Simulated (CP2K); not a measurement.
**GeS (germanium sulfide): PBE/DZVP-MOLOPT-SR-GTH (core potential)**

Aim: the energy change on altering one bond length of GeS (germanium sulfide) at PBE/DZVP-MOLOPT-SR-GTH (core potential), from 2 runs. 

The results are computed with CP2K 2026.2.

2 further runs of the same task are left out: 2 that didn't finish.

## (1) The structure to begin with

GeS has 2 atoms, charge 0, and is taken as a singlet. As SMILES, `[S+]#[Ge-]`. The bond length is the measured one.

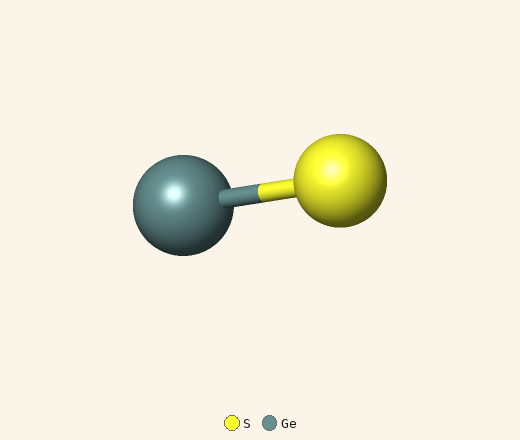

The structure, seen from a chosen angle (sulfur yellow, germanium teal).

## (2) The energy at PBE/DZVP-MOLOPT-SR-GTH (core potential)

Contents of gas.inp:

```
&GLOBAL
 PROJECT gas
 RUN_TYPE ENERGY
 PRINT_LEVEL MEDIUM
&END

&FORCE_EVAL
 METHOD QUICKSTEP
 &DFT
  BASIS_SET_FILE_NAME BASIS_MOLOPT
  POTENTIAL_FILE_NAME GTH_POTENTIALS
  &QS
   METHOD GPW
   EPS_DEFAULT 1.0E-10
  &END
  # plane-wave cutoff in Ry
  &MGRID
   CUTOFF 400
   REL_CUTOFF 50
   NGRIDS 4
  &END
  &POISSON
   PERIODIC NONE
   POISSON_SOLVER WAVELET
  &END
  # SCF settings
  &SCF
   SCF_GUESS ATOMIC
   EPS_SCF 1.0E-06
   MAX_SCF 80
   ADDED_MOS 5
   &DIAGONALIZATION
    ALGORITHM STANDARD
   &END
   &MIXING
    METHOD BROYDEN_MIXING
    ALPHA 0.3
    NBUFFER 8
   &END
  &END
  &XC
   &XC_FUNCTIONAL PBE
   &END
  &END
  # extra output
  &PRINT
   &MOMENTS
    PERIODIC F
    REFERENCE COM
    MAX_MOMENT 1
   &END
   &MO ON
    ENERGIES T
    OCCUPATION_NUMBERS T
    NDIGITS 6
    &EACH
     QS_SCF 0
    &END
    ADD_LAST NUMERIC
   &END
   &HIRSHFELD OFF
   &END
  &END
 &END
 # structure
 &SUBSYS
  # vacuum box
  &CELL
   ABC 12 12 12
   PERIODIC NONE
  &END
  &COORD
   S      0.000000     0.000000     0.000000
   Ge     0.000000     0.000000     2.012086
  &END
  &TOPOLOGY
   &CENTER_COORDINATES
   &END
  &END
  &KIND S
   BASIS_SET DZVP-MOLOPT-SR-GTH-q6
   POTENTIAL GTH-PBE-q6
  &END
  &KIND Ge
   BASIS_SET DZVP-MOLOPT-SR-GTH-q4
   POTENTIAL GTH-PBE-q4
  &END
 &END
&END
```

The run is started by

```console
$ OMP_NUM_THREADS=1 cp2k.psmp gas.inp > gas.out
```

What it wrote:

```text
CP2K| version string:                                       CP2K version 2026.2
[...]
 GLOBAL| Method name                                                        CP2K
[...]
 GLOBAL| Run type                                                         ENERGY
[...]
 DFT| Spin restricted Kohn-Sham (RKS) calculation                            RKS
 DFT| Multiplicity                                                             1
[...]
 DFT| Charge                                                                   0
[...]
 FUNCTIONAL| PBE:
 QS| Method:                                                                 GPW
[...]
 QS| Density cutoff [a.u.]:                                                200.0
[...]
 QS| Relative density cutoff [a.u.]:                                        25.0
[...]
                             - Atoms:                                          2
[...]
                             - Spherical basis functions:                     26
[...]
 Number of electrons:                                                         10
[...]
     1 NoMix/Diag. 0.30E+00    3.9     0.57084271       -13.9876650087 -1.40E+01
[...]
    18 Broy./Diag. 0.30E+00    3.6     0.00000052       -14.1041243680 -6.13E-06
  *** SCF run converged in    18 steps ***
[...]
  Overlap energy of the core charge distribution:               0.00000017219380
  Self energy of the core charge distribution:                -32.53791778132563
  Core Hamiltonian energy:                                      7.30807437802333
  Hartree energy:                                              14.44205569049167
  Exchange-correlation energy:                                 -3.31633682742360
  Total energy:                                               -14.10412436804043
[...]
                     Mulliken Population Analysis
 #  Atom  Element  Kind  Atomic population                           Net charge
       1     S        1          6.189653                             -0.189653
       2     Ge       2          3.810347                              0.189653
 # Total charge                             10.000000                  0.000000
[...]
  Dipole moment [Debye]
    X= -0.4381466E-07 Y= -0.4381466E-07 Z=  0.1901404E+01  Total=      1.9014039
 ENERGY| Total FORCE_EVAL ( QS ) energy [hartree]            -14.104124368040429
[...]
```

Wall time 66 s (1 thread of Arm Neoverse V1, shared host); peak memory 2.2 GiB.

## (3) The distorted shape, same level

Contents of molecule.xyz:

```xyz
2

S      0.000000     0.000000    -1.006014
Ge     0.000000     0.000000     2.012086
```

Contents of qs.inp:

```
&GLOBAL
 PROJECT qs
 RUN_TYPE ENERGY
 PRINT_LEVEL MEDIUM
&END GLOBAL

&FORCE_EVAL
 METHOD Quickstep
 &DFT
  BASIS_SET_FILE_NAME BASIS_MOLOPT
  POTENTIAL_FILE_NAME GTH_POTENTIALS
  &QS
   METHOD GPW
   EPS_DEFAULT 1.0E-10
  &END QS
  &MGRID
   CUTOFF 400
   REL_CUTOFF 50
   NGRIDS 4
  &END MGRID
  ! isolated system
  &POISSON
   PERIODIC NONE
   POISSON_SOLVER WAVELET
  &END POISSON
  ! self-consistent field
  &SCF
   SCF_GUESS ATOMIC
   EPS_SCF 1.0E-06
   MAX_SCF 40
   &OT
    MINIMIZER CG
    PRECONDITIONER FULL_SINGLE_INVERSE
   &END OT
   &OUTER_SCF
    EPS_SCF 1.0E-06
    MAX_SCF 10
   &END OUTER_SCF
  &END SCF
  &XC
   &XC_FUNCTIONAL PBE
   &END XC_FUNCTIONAL
  &END XC
  ! extra output
  &PRINT
   &MOMENTS
    PERIODIC F
    REFERENCE COM
    MAX_MOMENT 1
   &END MOMENTS
   &MO_CUBES
    NLUMO 3
    NHOMO -1
    WRITE_CUBE F
   &END MO_CUBES
   &HIRSHFELD OFF
   &END HIRSHFELD
  &END PRINT
 &END DFT
 ! atoms, cell and kinds
 &SUBSYS
  ! box in angstrom
  &CELL
   ABC 13 13 13
   PERIODIC NONE
  &END CELL
  &TOPOLOGY
   COORD_FILE_NAME molecule.xyz
   COORD_FILE_FORMAT XYZ
   &CENTER_COORDINATES
   &END CENTER_COORDINATES
  &END TOPOLOGY
  &KIND S
   BASIS_SET DZVP-MOLOPT-SR-GTH-q6
   POTENTIAL GTH-PBE-q6
  &END KIND
  &KIND Ge
   BASIS_SET DZVP-MOLOPT-SR-GTH-q4
   POTENTIAL GTH-PBE-q4
  &END KIND
 &END SUBSYS
&END FORCE_EVAL
```

The run is started by

```console
$ OMP_NUM_THREADS=1 cp2k.psmp qs.inp > qs.out
```

What it wrote:

```text
CP2K| version string:                                       CP2K version 2026.2
[...]
 GLOBAL| Method name                                                        CP2K
[...]
 GLOBAL| Run type                                                         ENERGY
[...]
 DFT| Spin restricted Kohn-Sham (RKS) calculation                            RKS
 DFT| Multiplicity                                                             1
[...]
 DFT| Charge                                                                   0
[...]
 FUNCTIONAL| PBE:
 QS| Method:                                                                 GPW
[...]
 QS| Density cutoff [a.u.]:                                                200.0
[...]
 QS| Relative density cutoff [a.u.]:                                        25.0
[...]
                             - Atoms:                                          2
[...]
                             - Spherical basis functions:                     26
[...]
 Number of electrons:                                                         10
[...]
     1 OT CG       0.80E-01    3.9     0.27025914       -13.2691511498 -1.33E+01
[...]
    10 OT CG       0.47E-01    3.2     0.00000082       -13.9677841530 -3.00E-11
  *** SCF run converged in    10 steps ***
[...]
  Overlap energy of the core charge distribution:               0.00000000000000
  Self energy of the core charge distribution:                -32.53791778132563
  Core Hamiltonian energy:                                      6.99265643136569
  Hartree energy:                                              14.72699470692150
  Exchange-correlation energy:                                 -3.14951750998567
  Total energy:                                               -13.96778415302411
[...]
                     Mulliken Population Analysis
 #  Atom  Element  Kind  Atomic population                           Net charge
       1     S        1          6.303521                             -0.303521
       2     Ge       2          3.696479                              0.303521
 # Total charge                             10.000000                  0.000000
[...]
  Dipole moment [Debye]
    X=  0.5344675E-06 Y=  0.4096426E-06 Z=  0.4493165E+01  Total=      4.4931650
[...]
 HOMO - LUMO gap [eV] :    0.898608
 ENERGY| Total FORCE_EVAL ( QS ) energy [hartree]            -13.967784153024111
[...]
```

It took 4.6 min on 1 thread of Arm Neoverse V1, shared host; peak memory 1.4 GiB.

## (4) What came out

Level: PBE/DZVP-MOLOPT-SR-GTH (core potential).

| quantity | value |
| --- | --- |
| first shape: total energy | -14.10412 Eh |
| first shape: dipole moment | 1.90 D |
| first shape: HOMO energy | -6.54 eV |
| first shape: LUMO energy | -2.72 eV |
| first shape: HOMO–LUMO gap | 3.82 eV |
| distorted shape: total energy | -13.96778 Eh |
| distorted shape: dipole moment | 4.49 D |
| distorted shape: HOMO energy | -5.14 eV |
| distorted shape: LUMO energy | -4.24 eV |
| distorted shape: HOMO–LUMO gap | 0.90 eV |
| energy change with the S1–Ge2 bond stretched from 2.012 to 3.018 Å | 3.710 eV |

In words: With the S1–Ge2 bond stretched from 2.012 to 3.018 Å the energy rises by 3.71 eV (86 kcal/mol). The first shape isn't relaxed at this level, so the change isn't measured from a minimum. A restricted reference can't describe the breaking bond well at this length.
